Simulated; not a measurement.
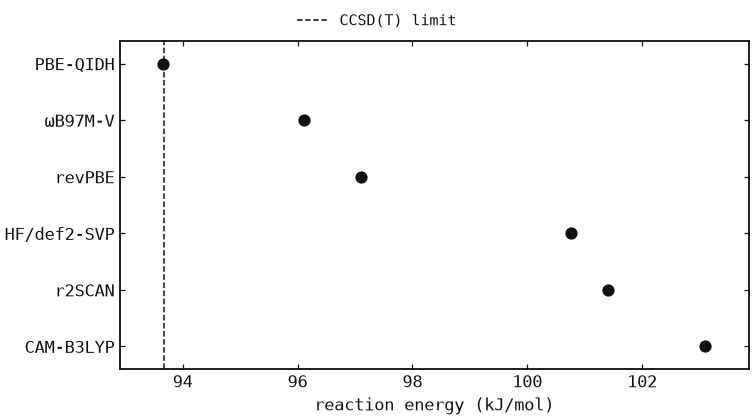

Electronic reaction energy of SiN₂H₄ClF (N[Si](N)(F)Cl) + NH₃ (N) → SiN₃H₆Cl (N[Si](N)(N)Cl) + HF (F) (SMILES in brackets) at several levels (functionals in def2-TZVPP unless a basis is named), isolated molecules at PBE0-D4 triple-zeta geometries, minima by their frequencies, no zero-point or thermal terms. The line is frozen-core CCSD(T) at the basis limit (MP2 extrapolated from triple and quadruple zeta, plus CCSD(T) less MP2 in a smaller set). PBE-QIDH holds a correlation term that converges slowly with the basis, so part of the distance to the limit is basis error. No dispersion term is added to PBE-QIDH, revPBE, r2SCAN and CAM-B3LYP. The distance of HF/def2-SVP to the limit includes basis error.

**Which level comes closest to the line (CCSD(T) limit), and which misses most?**

Closest PBE-QIDH (93.7 kJ/mol), against 93.7 kJ/mol; farthest CAM-B3LYP (103.1 kJ/mol).

**Give the values.**

```
        level  kJ/mol  less CCSD(T) limit
     PBE-QIDH    93.7                 0.0
      ωB97M-V    96.1                 2.4
       revPBE    97.1                 3.4
  HF/def2-SVP   100.8                 7.1
       r2SCAN   101.4                 7.7
    CAM-B3LYP   103.1                 9.4
CCSD(T) limit    93.7                 0.0
```
